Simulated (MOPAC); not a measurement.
# CH6OSeSi (SMILES C[Se](=O)[SiH3]) at PM7 (COSMO chloroform)

Aim: the energy difference between two shapes of CH6OSeSi at PM7 (COSMO chloroform), from 2 runs. 

The results are computed with MOPAC 23.2.5.

7 further runs of the same task are left out: 4 that didn't finish, 3 set aside as unsound or not needed.

## Step 1: The structure to begin with

CH6OSeSi has 10 atoms, charge 0, and is taken as a singlet. As SMILES, `C[Se](=O)[SiH3]`. The shape comes from GFN2-xTB, which is rough for such elements, and wasn't checked as a minimum.

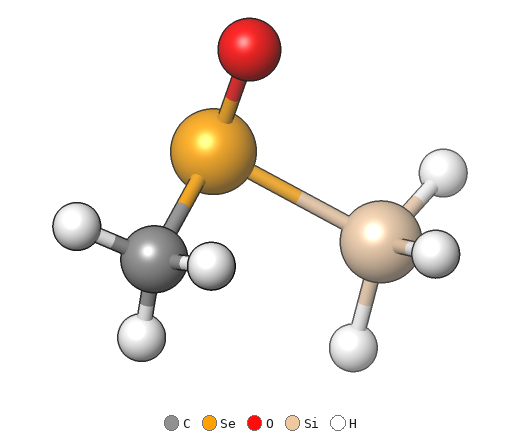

Viewed from a chosen angle; carbon grey, selenium orange, oxygen red, silicon light orange, hydrogen white.

## Step 2: A single-point energy at PM7 (COSMO chloroform)

File ch6osesi.mop:

```
EPS=4.71 1SCF PRECISE PM7 THREADS=1 AUX(PRECISION=6)


C
Se 1 r2
O 2 r3 1 a3
Si 2 r4 3 a4 1 d4
H 1 r5 2 a5 3 d5
H 1 r6 5 a6 2 d6
H 1 r7 5 a7 6 d7
H 4 r8 2 a8 3 d8
H 4 r9 8 a9 2 d9
H 4 r10 8 a10 9 d10

r2 1.971691
r3 1.616785
a3 103.892720
r4 2.349573
a4 101.899460
d4 -98.945660
r5 1.089072
a5 108.194620
d5 -46.939980
r6 1.089481
a6 109.377570
d6 -115.928230
r7 1.085491
a7 111.615440
d7 -122.530190
r8 1.461905
a8 105.667650
d8 168.048810
r9 1.462279
a9 111.726280
d9 118.104510
r10 1.460912
a10 112.077730
d10 127.172610
```

On the command line:

```sh
$ mopac ch6osesi.mop
```

ch6osesi.out:

```text
MOPAC v23.2.5
PM7 CALCULATION RESULTS

 *  PM7        - The PM7 Hamiltonian to be used
 *  EPS=4.71   - USE COSMO IMPLICIT SOLVATION MODEL
 *  PRECISE    - TIGHTER CRITERIA TO BE USED
 *  1SCF       - DO 1 SCF AND THEN STOP
 *  THREADS=1  - MULTI-THREADING NOT USED
 *  AUX        - OUTPUT AUXILIARY INFORMATION
EPS=4.71 1SCF PRECISE PM7 THREADS=1 AUX(PRECISION=6) SYMMETRY

  ATOM    CHEMICAL      BOND LENGTH      BOND ANGLE     TWIST ANGLE
 NUMBER    SYMBOL       (ANGSTROMS)      (DEGREES)       (DEGREES)
   (I)                     NA:I           NB:NA:I       NC:NB:NA:I       NA    NB    NC
     1       C          0.00000000       0.0000000       0.0000000        0     0     0
     2      Se          1.97169100  *    0.0000000       0.0000000        1     0     0
     3       O          1.61678500  *  103.8927200  *    0.0000000        2     1     0
     4      Si          2.34957300  *  101.8994600  *  -98.9456600  *     2     3     1
     5       H          1.08907200  *  108.1946200  *  -46.9399800  *     1     2     3
     6       H          1.08948100  *  109.3775700  * -115.9282300  *     1     5     2
     7       H          1.08549100  *  111.6154400  * -122.5301900  *     1     5     6
     8       H          1.46190500  *  105.6676500  *  168.0488100  *     4     2     3
     9       H          1.46227900  *  111.7262800  *  118.1045100  *     4     8     2
    10       H          1.46091200  *  112.0777300  *  127.1726100  *     4     8     9

          CARTESIAN COORDINATES

    NO.       ATOM           X           Y           Z

     1         C          0.0000      0.0000      0.0000
     2        Se          1.9717      0.0000      0.0000
     3         O          2.3599      1.5695      0.0000
     4        Si          2.2024     -0.5561      2.2711
     5         H         -0.3401      0.7064      0.7559
     6         H         -0.3140      0.3451     -0.9845
     7         H         -0.3767     -1.0003      0.1892
     8         H          1.5953     -1.8779      2.4176
     9         H          1.5089      0.4501      3.0742
    10         H          3.6401     -0.5805      2.5297

           Empirical Formula: C H6 O Se Si  =    10 atoms

      MOLECULAR POINT GROUP   :   C1

      RHF CALCULATION, NO. OF DOUBLY OCCUPIED LEVELS = 13

 -------------------------------------------------------------------------------
 EPS=4.71 1SCF PRECISE PM7 THREADS=1 AUX(PRECISION=6) SYMMETRY

     1SCF WAS SPECIFIED, SO BFGS WAS NOT USED
     SCF FIELD WAS ACHIEVED

                              PM7 CALCULATION

          FINAL HEAT OF FORMATION =        -48.89741 KCAL/MOL =    -204.58678 KJ/MOL
          VAN DER WAALS AREA      =        133.41 SQUARE ANGSTROMS

          DIELECTRIC ENERGY       =         -0.65207 EV
          COSMO AREA              =        133.41 SQUARE ANGSTROMS
          COSMO VOLUME            =        128.89 CUBIC ANGSTROMS

          IONIZATION POTENTIAL    =          8.324915 EV
          HOMO LUMO ENERGIES (EV) =         -8.325 -0.667
          NO. OF FILLED LEVELS    =         13
          MOLECULAR WEIGHT        =        141.1033         POINT GROUP:  C1

          MOLECULAR DIMENSIONS (Angstroms)

            Atom       Atom       Distance
            H    10    H     6     5.37040
            H     8    O     3     3.96378
            H     9   Se     2     2.54442

          SCF CALCULATIONS        =          2

          WALL-CLOCK TIME         =      0.016 SECONDS
          COMPUTATION TIME        =      0.018 SECONDS

  ATOM    CHEMICAL      BOND LENGTH      BOND ANGLE     TWIST ANGLE
 NUMBER    SYMBOL       (ANGSTROMS)      (DEGREES)       (DEGREES)
   (I)                     NA:I           NB:NA:I       NC:NB:NA:I       NA    NB    NC
     1       C          0.00000000       0.0000000       0.0000000        0     0     0
     2      Se          1.97169100  *    0.0000000       0.0000000        1     0     0
     3       O          1.61678500  *  103.8927200  *    0.0000000        2     1     0
     4      Si          2.34957300  *  101.8994600  *  -98.9456600  *     2     3     1
     5       H          1.08907200  *  108.1946200  *  -46.9399800  *     1     2     3
     6       H          1.08948100  *  109.3775700  * -115.9282300  *     1     5     2
     7       H          1.08549100  *  111.6154400  * -122.5301900  *     1     5     6
     8       H          1.46190500  *  105.6676500  *  168.0488100  *     4     2     3
     9       H          1.46227900  *  111.7262800  *  118.1045100  *     4     8     2
    10       H          1.46091200  *  112.0777300  *  127.1726100  *     4     8     9

                             CARTESIAN COORDINATES

   1    C        0.000000000     0.000000000     0.000000000
   2   Se        1.971691000     0.000000000     0.000000000
   3    O        2.359888680     1.569489184     0.000000000
   4   Si        2.202411443    -0.556135824     2.271117413
   5    H       -0.340058066     0.706401337     0.755933519
   6    H       -0.314045453     0.345067944    -0.984516337
   7    H       -0.376655359    -1.000306022     0.189233491
   8    H        1.595268211    -1.877913668     2.417564183
   9    H        1.508913432     0.450068526     3.074157380
  10    H        3.640054614    -0.580536566     2.529672219

           Empirical Formula: C H6 O Se Si  =    10 atoms

      MOLECULAR POINT GROUP   :   C1

                  EIGENVALUES
 -26.69881 -24.29076 -21.09458 -17.66925 -14.22230 -14.09422 -12.88570 -12.64673
 -12.03748 -11.66581 -10.88634  -9.19348  -8.32492  -0.66674   0.37968   1.12992
   2.66073   2.72040   5.81220   5.83691   6.92171   7.53675  20.16592  20.27684
  20.62421  21.01579  21.15357

              NET ATOMIC CHARGES AND DIPOLE CONTRIBUTIONS

  ATOM NO.   TYPE          CHARGE      No. of ELECS.   s-Pop       p-Pop       d-Pop
    1          C          -0.597207        4.5972     1.07642     3.52079
    2         Se           1.060290        4.9397     1.88987     3.04984
    3          O          -0.998362        6.9984     1.90011     5.09826
    4         Si          -0.034897        4.0349     0.91487     3.01510     0.10493
    5          H           0.168528        0.8315     0.83147
    6          H           0.173977        0.8260     0.82602
    7          H           0.167177        0.8328     0.83282
    8          H           0.017942        0.9821     0.98206
    9          H           0.018879        0.9811     0.98112
   10          H           0.023675        0.9763     0.97633
 DIPOLE           X         Y         Z       TOTAL
 POINT-CHG.    -1.796    -7.563     0.335     7.781
 HYBRID        -0.522     1.284     0.129     1.392
 SUM           -2.318    -6.279     0.464     6.709

          ATOMIC ORBITAL ELECTRON POPULATIONS

     Atom    s        px        py        pz      x^2-y^2     xz        z^2       yz        xy
    1  C   1.07642   1.12650   1.18712   1.20717
    2 Se   1.88987   0.98747   0.88314   1.17923
    3  O   1.90011   1.83541   1.35923   1.90362
    4 Si   0.91487   1.02816   1.01130   0.97563   0.02700   0.01695   0.02358   0.01848   0.01893
    5  H   0.83147
    6  H   0.82602
    7  H   0.83282
    8  H   0.98206
    9  H   0.98112
   10  H   0.97633

 *                    *
 * JOB ENDED NORMALLY *
 *                    *

 TOTAL JOB TIME:             0.02 SECONDS

 == MOPAC DONE ==
```

It took 0.04 s on 1 thread of Arm Neoverse N1, shared host.

## Step 3: The distorted shape at the same level

File mol.mop:

```
PM7 PRECISE EPS=4.71 1SCF AUX(PRECISION=6) THREADS=1
CH6OSeSi

C
Se 1 r2
O 2 r3 1 a3
Si 2 r4 3 a4 1 d4
H 1 r5 2 a5 3 d5
H 1 r6 5 a6 2 d6
H 1 r7 6 a7 5 d7
H 4 r8 2 a8 3 d8
H 4 r9 8 a9 7 d9
H 4 r10 8 a10 9 d10

r2 2.037507
r3 1.296170
a3 107.993610
r4 2.465660
a4 110.278340
d4 -109.056020
r5 1.274625
a5 86.636260
d5 -47.361220
r6 0.918473
a6 97.374500
d6 -103.305030
r7 0.960258
a7 139.736010
d7 134.281340
r8 1.471506
a8 106.432340
d8 162.007640
r9 1.767874
a9 113.323270
d9 83.682780
r10 1.364959
a10 116.139810
d10 128.243650
```

On the command line:

```sh
$ mopac mol.mop
```

mol.out:

```text
MOPAC v23.2.5
PM7 CALCULATION RESULTS

 *  PM7        - The PM7 Hamiltonian to be used
 *  EPS=4.71   - USE COSMO IMPLICIT SOLVATION MODEL
 *  PRECISE    - TIGHTER CRITERIA TO BE USED
 *  1SCF       - DO 1 SCF AND THEN STOP
 *  THREADS=1  - MULTI-THREADING NOT USED
 *  AUX        - OUTPUT AUXILIARY INFORMATION
PM7 PRECISE EPS=4.71 1SCF AUX(PRECISION=6) THREADS=1 SYMMETRY
 CH6OSeSi

  ATOM    CHEMICAL      BOND LENGTH      BOND ANGLE     TWIST ANGLE
 NUMBER    SYMBOL       (ANGSTROMS)      (DEGREES)       (DEGREES)
   (I)                     NA:I           NB:NA:I       NC:NB:NA:I       NA    NB    NC
     1       C          0.00000000       0.0000000       0.0000000        0     0     0
     2      Se          2.03750700  *    0.0000000       0.0000000        1     0     0
     3       O          1.29617000  *  107.9936100  *    0.0000000        2     1     0
     4      Si          2.46566000  *  110.2783400  * -109.0560200  *     2     3     1
     5       H          1.27462500  *   86.6362600  *  -47.3612200  *     1     2     3
     6       H          0.91847300  *   97.3745000  * -103.3050300  *     1     5     2
     7       H          0.96025800  *  139.7360100  *  134.2813400  *     1     6     5
     8       H          1.47150600  *  106.4323400  *  162.0076400  *     4     2     3
     9       H          1.76787400  *  113.3232700  *   83.6827800  *     4     8     7
    10       H          1.36495900  *  116.1398100  *  128.2436500  *     4     8     9

          CARTESIAN COORDINATES

    NO.       ATOM           X           Y           Z

     1         C          0.0000      0.0000      0.0000
     2        Se          2.0375      0.0000      0.0000
     3         O          2.4379      1.2328      0.0000
     4        Si          2.4917     -1.0460      2.1861
     5         H          0.0748      0.8619      0.9360
     6         H         -0.2162      0.5807     -0.6780
     7         H         -0.2716     -0.8522      0.3493
     8         H          1.6430     -2.2460      2.2578
     9         H          1.9883      0.2346      3.2960
    10         H          3.8359     -1.2523      2.3035

           Empirical Formula: C H6 O Se Si  =    10 atoms

      MOLECULAR POINT GROUP   :   C1

      RHF CALCULATION, NO. OF DOUBLY OCCUPIED LEVELS = 13

 -------------------------------------------------------------------------------
 PM7 PRECISE EPS=4.71 1SCF AUX(PRECISION=6) THREADS=1 SYMMETRY
 CH6OSeSi

     1SCF WAS SPECIFIED, SO BFGS WAS NOT USED
     SCF FIELD WAS ACHIEVED

                              PM7 CALCULATION

          FINAL HEAT OF FORMATION =         80.03326 KCAL/MOL =     334.85916 KJ/MOL
          VAN DER WAALS AREA      =        135.05 SQUARE ANGSTROMS

          DIELECTRIC ENERGY       =         -0.37079 EV
          COSMO AREA              =        135.05 SQUARE ANGSTROMS
          COSMO VOLUME            =        130.70 CUBIC ANGSTROMS

          IONIZATION POTENTIAL    =          7.490250 EV
          HOMO LUMO ENERGIES (EV) =         -7.490 -0.595
          NO. OF FILLED LEVELS    =         13
          MOLECULAR WEIGHT        =        141.1033         POINT GROUP:  C1

          MOLECULAR DIMENSIONS (Angstroms)

            Atom       Atom       Distance
            H    10    H     6     5.35426
            O     3    H     8     3.79754
           Se     2    H     9     2.66919

          SCF CALCULATIONS        =          2

          WALL-CLOCK TIME         =      0.023 SECONDS
          COMPUTATION TIME        =      0.018 SECONDS

  ATOM    CHEMICAL      BOND LENGTH      BOND ANGLE     TWIST ANGLE
 NUMBER    SYMBOL       (ANGSTROMS)      (DEGREES)       (DEGREES)
   (I)                     NA:I           NB:NA:I       NC:NB:NA:I       NA    NB    NC
     1       C          0.00000000       0.0000000       0.0000000        0     0     0
     2      Se          2.03750700  *    0.0000000       0.0000000        1     0     0
     3       O          1.29617000  *  107.9936100  *    0.0000000        2     1     0
     4      Si          2.46566000  *  110.2783400  * -109.0560200  *     2     3     1
     5       H          1.27462500  *   86.6362600  *  -47.3612200  *     1     2     3
     6       H          0.91847300  *   97.3745000  * -103.3050300  *     1     5     2
     7       H          0.96025800  *  139.7360100  *  134.2813400  *     1     6     5
     8       H          1.47150600  *  106.4323400  *  162.0076400  *     4     2     3
     9       H          1.76787400  *  113.3232700  *   83.6827800  *     4     8     7
    10       H          1.36495900  *  116.1398100  *  128.2436500  *     4     8     9

                             CARTESIAN COORDINATES

   1    C        0.000000000     0.000000000     0.000000000
   2   Se        2.037507000     0.000000000     0.000000000
   3    O        2.437908073     1.232775588     0.000000000
   4   Si        2.491718765    -1.046021970     2.186094450
   5    H        0.074788137     0.861910382     0.936048139
   6    H       -0.216180541     0.580703289    -0.677969258
   7    H       -0.271616565    -0.852222960     0.349336364
   8    H        1.643034354    -2.245992705     2.257752769
   9    H        1.988324598     0.234606111     3.296033417
  10    H        3.835891026    -1.252256102     2.303489029

           Empirical Formula: C H6 O Se Si  =    10 atoms

      MOLECULAR POINT GROUP   :   C1

                  EIGENVALUES
 -30.33959 -24.85958 -20.25043 -16.80096 -15.12434 -14.18342 -13.74775 -12.38029
 -12.02272 -11.16846 -11.04349  -8.82562  -7.49025  -0.59540   0.60750   1.90305
   2.28058   3.48851   4.74860   7.61219   7.79823   8.14531  20.58459  20.62615
  20.98401  21.38053  21.48294

              NET ATOMIC CHARGES AND DIPOLE CONTRIBUTIONS

  ATOM NO.   TYPE          CHARGE      No. of ELECS.   s-Pop       p-Pop       d-Pop
    1          C          -0.663069        4.6631     1.05841     3.60466
    2         Se           1.392372        4.6076     1.88401     2.72362
    3          O          -1.042806        7.0428     1.67933     5.36347
    4         Si          -0.137964        4.1380     0.91036     3.13307     0.09452
    5          H           0.190115        0.8099     0.80988
    6          H           0.145190        0.8548     0.85481
    7          H           0.147817        0.8522     0.85218
    8          H          -0.018099        1.0181     1.01810
    9          H           0.009561        0.9904     0.99044
   10          H          -0.023116        1.0231     1.02312
 DIPOLE           X         Y         Z       TOTAL
 POINT-CHG.    -0.988    -4.550    -1.119     4.788
 HYBRID        -0.097     1.391     0.579     1.510
 SUM           -1.085    -3.159    -0.540     3.383

          ATOMIC ORBITAL ELECTRON POPULATIONS

     Atom    s        px        py        pz      x^2-y^2     xz        z^2       yz        xy
    1  C   1.05841   1.22695   1.15340   1.22431
    2 Se   1.88401   0.95265   0.69908   1.07189
    3  O   1.67933   1.78694   1.78825   1.78829
    4 Si   0.91036   0.99183   0.99861   1.14264   0.02260   0.00813   0.02008   0.02045   0.02327
    5  H   0.80988
    6  H   0.85481
    7  H   0.85218
    8  H   1.01810
    9  H   0.99044
   10  H   1.02312

 *                    *
 * JOB ENDED NORMALLY *
 *                    *

 TOTAL JOB TIME:             0.03 SECONDS

 == MOPAC DONE ==
```

It took 0.04 s on 1 thread of Arm Neoverse N1, shared host.

## Step 4: Results

At PM7 (COSMO chloroform):

| quantity | value |
| --- | --- |
| first shape: dipole moment | 6.71 D |
| first shape: HOMO energy | -8.32 eV |
| first shape: LUMO energy | -0.67 eV |
| first shape: HOMO–LUMO gap | 7.66 eV |
| first shape: heat of formation | -48.9 kcal/mol |
| distorted shape: dipole moment | 3.38 D |
| distorted shape: HOMO energy | -7.49 eV |
| distorted shape: LUMO energy | -0.59 eV |
| distorted shape: HOMO–LUMO gap | 6.90 eV |
| distorted shape: heat of formation | 80.0 kcal/mol |
| energy change with the atoms displaced | 5.591 eV |

**Reading.** With the atoms displaced the energy rises by 5.59 eV (129 kcal/mol). The first shape isn't relaxed at this level, so the change isn't measured from a minimum.
